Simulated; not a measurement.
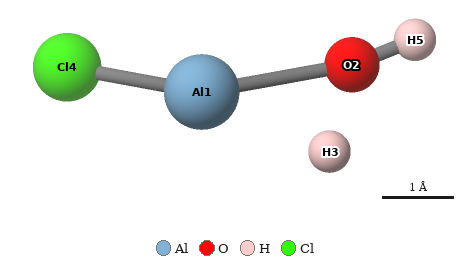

The structure as given in the input (ball-and-stick view, seen at a tilt; atoms are numbered from 1 in the order of the input). Sticks mark near contacts. Bond lengths as drawn: Al–Cl 2.06 Å, Al–O 2.18 Å and H–O 0.97 Å.

**Geometry relaxation, with input and output: AlH$_{2}$ClO**

AlH$_{2}$ClO, computed with RHF/def2-SVP.

The input holds or restrains some coordinates. It belongs to a series of runs on one base structure; here: pulled along the bonds that form and break, towards end A. Figures and captions count atoms from 1; the log counts them from 0 in places.

The program's output:
```
The last accepted step is kept in [file] (removed where the run ends without a failure and the disk answers)
Engine: dft, x86_64-unknown-linux-gnu
Functional definition: HF
  exchange = exact_x
  correlation = 0
595 factors; integrals over basis functions are off by at most 2.9e-4 eV
mean field evaluation 1: about -21144.1936 eV, gradient 3.3e1 eV
mean field evaluation 2: about -21144.1957 eV, gradient 3.3e1 eV
mean field evaluation 4: about -21146.5777 eV, gradient 2.2e0 eV
mean field evaluation 8: about -21146.6063 eV, gradient 6.7e-4 eV
mean field -21146.60625893 eV, -777.1234463312 hartree, gradient 1.9e-5 eV, S^2 0.000000; 0 other end points of the search recorded, 0 dependent functions left out
the calculation of the forces begins
reference -21146.60625893 eV, -777.1234463312 hartree; 20, 20 occupied and 40, 40 virtual orbitals, 595 factors
relax step   1: F+E_penalty+E_count = -21146.60625893 eV  Δ(F+E_penalty+E_count) = +0.000e0 eV  max|allowed force component| = 3.351e0 eV/Å  E_restraint = 19.65700680 eV  max|allowed force component, restraints' pulls added| = 2.225e1 eV/Å  Δτ_max = 0.0000 Å  (29 SCF iters, accepted)
  distance H 2 - O 1 = 1.2784 Å
  distance Al 0 - O 1 = 2.1812 Å
  distance Al 0 - H 2 = 2.0000 Å
these checks for a lower state are left out or cut short: starts, cluster_reference, orbital_swaps, neighbouring_geometries, increment
595 factors; integrals over basis functions are off by at most 4.0e-4 eV
mean field evaluation 16: about -21146.4241 eV, gradient 5.2e-4 eV
mean field -21146.42406180 eV, -777.1167507101 hartree, gradient 8.2e-5 eV, S^2 0.000000; 0 other end points of the search recorded, 0 dependent functions left out
[... from here on the field's lines of each further geometry are left out, up to the last ...]
relax step   2: F+E_penalty+E_count = -21146.42406180 eV  Δ(F+E_penalty+E_count) = +1.822e-1 eV  max|allowed force component| = 2.058e0 eV/Å  E_restraint = 8.46033791 eV  max|allowed force component, restraints' pulls added| = 1.735e1 eV/Å  Δτ_max = 0.1976 Å  (42 SCF iters, accepted)
relax step   3: F+E_penalty+E_count = -21147.33523948 eV  Δ(F+E_penalty+E_count) = -9.112e-1 eV  max|allowed force component| = 3.826e0 eV/Å  E_restraint = 2.56121996 eV  max|allowed force component, restraints' pulls added| = 1.082e1 eV/Å  Δτ_max = 0.1949 Å  (40 SCF iters, accepted)
relax step   4: F+E_penalty+E_count = -21148.69855705 eV  Δ(F+E_penalty+E_count) = -1.363e0 eV  max|allowed force component| = 3.794e0 eV/Å  E_restraint = 0.18947621 eV  max|allowed force component, restraints' pulls added| = 3.794e0 eV/Å  Δτ_max = 0.1949 Å  (39 SCF iters, accepted)
relax step   5: F+E_penalty+E_count = -21149.86524825 eV  Δ(F+E_penalty+E_count) = -1.167e0 eV  max|allowed force component| = 2.544e0 eV/Å  E_restraint = 0.08746860 eV  max|allowed force component, restraints' pulls added| = 1.628e0 eV/Å  Δτ_max = 0.2000 Å  (28 SCF iters, accepted)
relax step   6: F+E_penalty+E_count = -21150.33803398 eV  Δ(F+E_penalty+E_count) = -4.728e-1 eV  max|allowed force component| = 2.370e0 eV/Å  E_restraint = 0.28059561 eV  max|allowed force component, restraints' pulls added| = 8.021e-1 eV/Å  Δτ_max = 0.1146 Å  (25 SCF iters, accepted)
relax step   7: F+E_penalty+E_count = -21150.40098560 eV  Δ(F+E_penalty+E_count) = -6.295e-2 eV  max|allowed force component| = 2.576e0 eV/Å  E_restraint = 0.29844089 eV  max|allowed force component, restraints' pulls added| = 5.537e-1 eV/Å  Δτ_max = 0.1130 Å  (28 SCF iters, accepted)
relax step   8: F+E_penalty+E_count = -21150.43309248 eV  Δ(F+E_penalty+E_count) = -3.211e-2 eV  max|allowed force component| = 2.378e0 eV/Å  E_restraint = 0.30156372 eV  max|allowed force component, restraints' pulls added| = 3.432e-1 eV/Å  Δτ_max = 0.0431 Å  (22 SCF iters, accepted)
relax step   9: F+E_penalty+E_count = -21150.42241350 eV  Δ(F+E_penalty+E_count) = +1.068e-2 eV  max|allowed force component| = 2.388e0 eV/Å  E_restraint = 0.27508859 eV  max|allowed force component, restraints' pulls added| = 7.551e-1 eV/Å  Δτ_max = 0.0677 Å  (22 SCF iters, accepted)
the calculation of the forces begins
reference -21150.39927992 eV, -777.2628372817 hartree; 20, 20 occupied and 40, 40 virtual orbitals, 595 factors
relax step  10: F+E_penalty+E_count = -21150.39927992 eV  Δ(F+E_penalty+E_count) = +2.313e-2 eV  max|allowed force component| = 2.229e0 eV/Å  E_restraint = 0.23735426 eV  max|allowed force component, restraints' pulls added| = 8.812e-2 eV/Å  Δτ_max = 0.0560 Å  (22 SCF iters, accepted)
  distance H 2 - O 1 = 2.3419 Å
  distance Al 0 - O 1 = 1.7671 Å
  distance Al 0 - H 2 = 1.5116 Å
```

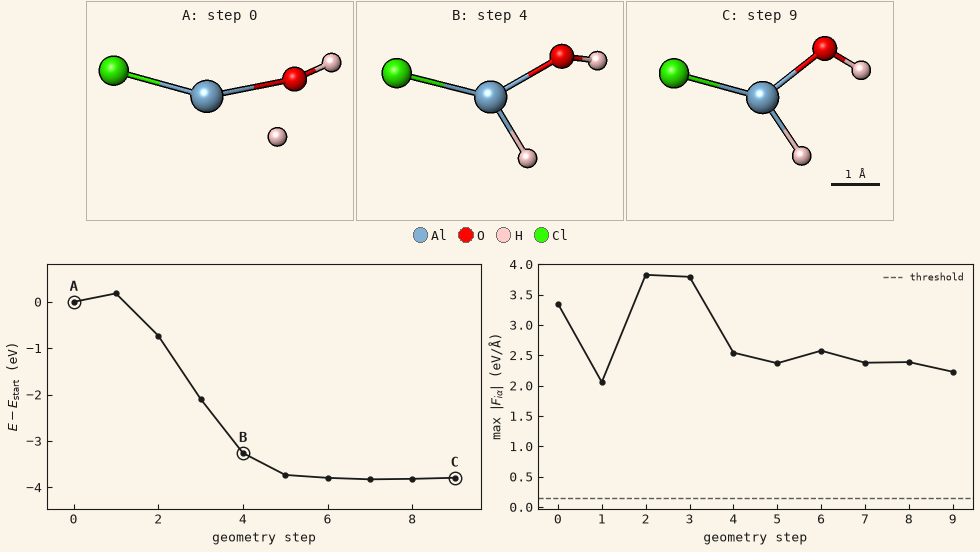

Frames of the restrained relaxation (ball-and-stick view, seen at a tilt) above the curves, on which the letters mark them (the first geometry is step 0 here and step 1 in the log).

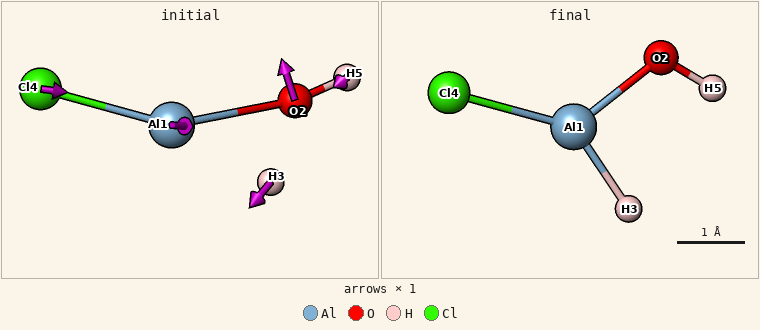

Before (left) and after (right) the restrained relaxation, at one scale (ball-and-stick view, seen at a tilt). The pink arrows give the displacements, at true length. O2 moves most after the best rigid fit: 0.68 Å. Largest moves by element: O 0.68 Å, Al 0.59 Å, H 0.58 Å, Cl 0.43 Å. Among the contacts that change: Al1–H3 2.000 → 1.512 Å, Al1–O2 2.181 → 1.767 Å, O2–H5 0.971 → 0.943 Å, Al1–Cl4 2.059 → 2.073 Å. New bonds form: Al1–H3 (2.00 → 1.51 Å). Among the angles that change: Al1–O2–H5 168.6° → 114.7°, O2–Al1–Cl4 146.0° → 129.6°. Over 9 geometry steps the energy falls by 3.793 eV. Largest force component: 3.4 eV/Å at the start, 2.2 eV/Å at the end. (Atoms are counted from 1 in the order of the input.)

```
595 factors; integrals over basis functions are off by at most 6.6e-4 eV
mean field -21150.39927992 eV, -777.2628372817 hartree, gradient 4.8e-5 eV, S^2 0.000000; 1 other end points of the search recorded, 0 dependent functions left out
the calculation of the forces begins
reference -21150.39927992 eV, -777.2628372817 hartree; 20, 20 occupied and 40, 40 virtual orbitals, 595 factors
Total energy: -21150.39927992 eV, -777.2628372817 hartree
Atom 0 at    -0.137688    -0.335934     0.398796 Å, force     1.101473     2.229040    -1.915811 eV/Å
Atom 1 at     0.573837     0.988531    -0.529739 Å, force     0.068011    -0.624944     1.952938 eV/Å
Atom 2 at    -0.839284    -0.853658    -0.835984 Å, force    -1.149304    -1.569951    -0.059003 eV/Å
Atom 3 at     0.060479    -0.797075     2.410530 Å, force     0.009920     0.000145     0.035667 eV/Å
Atom 4 at     0.342656     0.998236    -1.443603 Å, force    -0.030100    -0.034290    -0.013791 eV/Å
Dipole moment:    -0.198973    -0.228447    -0.134742 e Å
```

Trajectory as extended XYZ (Å, eV, eV/Å), 10 frames, from step=1 to step=10:
```
5
Properties=species:S:1:pos:R:3:forces:R:3 step=1 energy=-21146.60626
Al    0.1114   -0.7216    0.7740   -0.2955  -0.5630  -1.7786
O     0.2055    0.6141   -0.9478   -2.1971  -2.4159   0.0987
H    -0.6312   -0.3476   -1.0450    2.9189   3.3510  -0.2123
Cl   -0.0525   -0.8568    2.8220    0.1099   0.3274   1.6151
H     0.3668    1.3120   -1.6032   -0.5361  -0.6995   0.2771
5
Properties=species:S:1:pos:R:3:forces:R:3 step=2 energy=-21146.42406
Al    0.0631   -0.6687    0.6229   -0.8744   1.6872  -2.0576
O     0.3144    0.6994   -0.8723   -0.3182  -0.9664   1.0159
H    -0.7005   -0.5068   -0.9506    0.4481  -0.8411   1.2365
Cl   -0.0477   -0.8467    2.8048    0.3768   0.3201  -1.2490
H     0.3707    1.3229   -1.6048    0.3677  -0.1998   1.0542
5
Properties=species:S:1:pos:R:3:forces:R:3 step=3 energy=-21147.33524
Al    0.0336   -0.6043    0.5288   -0.6413   3.3749  -2.6940
O     0.4114    0.7891   -0.8242    0.5410  -1.9793   3.8262
H    -0.7892   -0.6692   -0.8894   -0.5358  -2.1654   1.4394
Cl   -0.0411   -0.8428    2.7709    0.3875   0.3011  -2.3786
H     0.3854    1.3273   -1.5861    0.2486   0.4688  -0.1929
5
Properties=species:S:1:pos:R:3:forces:R:3 step=4 energy=-21148.69856
Al    0.0012   -0.5192    0.4463   -0.1751   3.2923  -2.0375
O     0.5096    0.8397   -0.7119    0.2252   0.6337  -0.1643
H    -0.8756   -0.8326   -0.8274   -0.6996  -1.9214   0.9895
Cl   -0.0305   -0.8353    2.6957    0.3085   0.3590  -2.5813
H     0.3952    1.3474   -1.6027    0.3410  -2.3636   3.7937
5
Properties=species:S:1:pos:R:3:forces:R:3 step=5 energy=-21149.86525
Al   -0.1200   -0.3602    0.4418    0.9415   1.9408  -2.3395
O     0.5864    0.8369   -0.7020    0.1118  -0.4754   2.5443
H    -0.8617   -0.9301   -0.7892   -1.0255  -1.4690   0.7001
Cl    0.0115   -0.8431    2.5589    0.0512   0.5174  -1.5435
H     0.3839    1.2965   -1.5095   -0.0789  -0.5138   0.6386
5
Properties=species:S:1:pos:R:3:forces:R:3 step=6 energy=-21150.33803
Al   -0.1552   -0.3458    0.4147    1.1281   1.9352  -2.3696
O     0.5879    0.8875   -0.6112    0.0410  -0.3972   2.1492
H    -0.8770   -0.9560   -0.7824   -1.0877  -1.3915   0.3039
Cl    0.0451   -0.8059    2.4559    0.0194   0.2270  -0.4486
H     0.3992    1.2203   -1.4770   -0.1007  -0.3736   0.3652
5
Properties=species:S:1:pos:R:3:forces:R:3 step=7 energy=-21150.40099
Al   -0.1099   -0.3947    0.3833    0.7493   2.4783  -1.8492
O     0.5203    0.9566   -0.5526    0.4044  -0.7334   2.5761
H    -0.8963   -0.9128   -0.7968   -1.0432  -1.6497  -0.0179
Cl    0.0552   -0.7779    2.4323    0.0784   0.0387  -0.2886
H     0.4307    1.1290   -1.4661   -0.1889  -0.1340  -0.4205
5
Properties=species:S:1:pos:R:3:forces:R:3 step=8 energy=-21150.43309
Al   -0.1400   -0.3775    0.3900    1.0274   2.3779  -2.0290
O     0.5552    0.9465   -0.5356    0.1669  -0.4820   1.7215
H    -0.8753   -0.9056   -0.8132   -1.1650  -1.6214  -0.0878
Cl    0.0646   -0.7701    2.4135    0.0374  -0.0373   0.0816
H     0.3955    1.1068   -1.4546   -0.0666  -0.2372   0.3137
5
Properties=species:S:1:pos:R:3:forces:R:3 step=9 energy=-21150.42241
Al   -0.1493   -0.3678    0.3895    1.1088   2.3885  -1.9206
O     0.5551    0.9694   -0.5119    0.0380  -0.5056   1.2587
H    -0.8583   -0.8761   -0.8360   -1.1949  -1.6464  -0.1553
Cl    0.0755   -0.7678    2.4030    0.0064  -0.0924   0.2004
H     0.3770    1.0425   -1.4447    0.0417  -0.1440   0.6168
5
Properties=species:S:1:pos:R:3:forces:R:3 step=10 energy=-21150.39928
Al   -0.1377   -0.3359    0.3988    1.1015   2.2290  -1.9158
O     0.5738    0.9885   -0.5297    0.0680  -0.6249   1.9529
H    -0.8393   -0.8537   -0.8360   -1.1493  -1.5700  -0.0590
Cl    0.0605   -0.7971    2.4105    0.0099   0.0001   0.0357
H     0.3427    0.9982   -1.4436   -0.0301  -0.0343  -0.0138
```

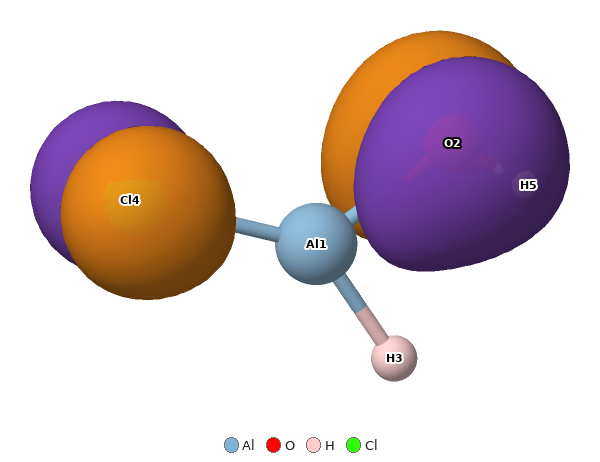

The HOMO−1 at ±0.1 Å⁻³ᐟ² (orange and purple are the two phases), seen at a tilt. Its energy is −12.84 eV.

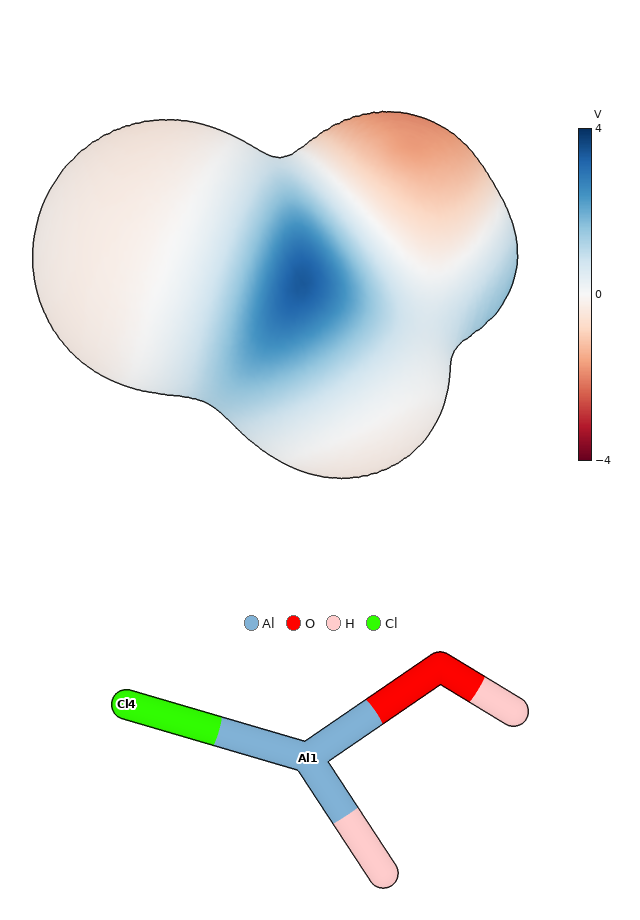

The electrostatic potential painted on the density surface at 0.001 e/bohr³, seen face on; red is negative and blue positive. The bare structure is drawn below in the same view.

The run was set up as follows.

Input file:
```yaml
crystal:
  periodic: [false, false, false]
  atoms:
    - { symbol: Al, position_ang: [0.1114, -0.7216, 0.774] }
    - { symbol: O, position_ang: [0.2055, 0.6141, -0.9478] }
    - { symbol: H, position_ang: [-0.6312, -0.3476, -1.045] }
    - { symbol: Cl, position_ang: [-0.0525, -0.8568, 2.822] }
    - { symbol: H, position_ang: [0.3668, 1.312, -1.6032] }
basis:
  gaussian: { orbitals: def2-SVP }
hamiltonian:
  xc: hf
relax:
  f_tol: 0.15
  max_steps: 25
  restrain:
    - { distance: [2, 1], at: 2.27, k: 30.0 }
    - { distance: [0, 1], at: 1.87, k: 30.0 }
    - { distance: [0, 2], at: 1.52, k: 30.0 }
output:
  orbitals: {}
```

Launch command:
```bash
dft run input.yaml --threads 1 --pin off --max-ram 2048MiB --backend cpu --events-out ev --progress --plain --runs-dir out
```

Results in brief:

```tsv
quantity	value
outcome	converged under the restraints of the input
total energy	−21150.3993 eV
mean-field energy	−21150.3993 eV
largest force (length of the vector) at the end, held atoms and coordinates included	3.139 eV/Å
hardware	1 thread of Intel Xeon (Sapphire Rapids), 64 GiB of memory available, shared host
wall time	7.3 s
peak memory	0.13 GiB
```
